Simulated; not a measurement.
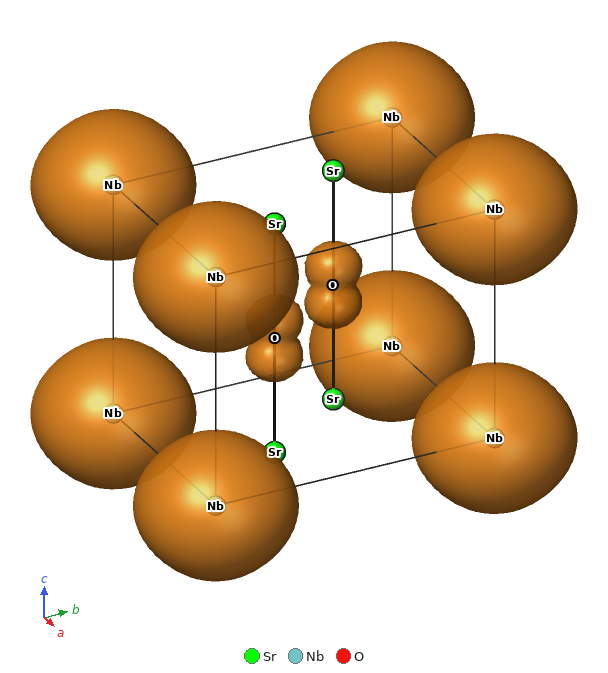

Sr₂NbO₂. Isosurface of the spin density (up minus down) at +0.08 e/Å³ (orange), seen slightly off an axis. Sticks mark near contacts.

Space group P6/mmm; a structure generated by program, which may or may not match a known phase; spin-polarised.

Level of theory: DFT PBE, scalar-relativistic, plane waves, PAW.

Core electrons are frozen (PAW), and the valence fields are smoothed inside the atomic spheres.

Which atoms carry the moments, and with what signs?

Answer. The largest spin moments sit on Nb: +3.9 μB in one cell of 5 atoms, with smaller moments on other sites: O (up to +0.31 μB): parallel main moments, as they must be, since the calculation's own cell holds one magnetic site. The cell of the calculation (5 atoms) carries 5.4 μB of net spin moment.

The PBE cell relaxation behind this (5 atoms in its input) needed 2.9 min (wall time) on one thread of Intel Xeon Platinum 8259CL (Skylake/Cascade Lake), with a peak memory of 0.76 GiB. The host was shared, and the program was a development build.
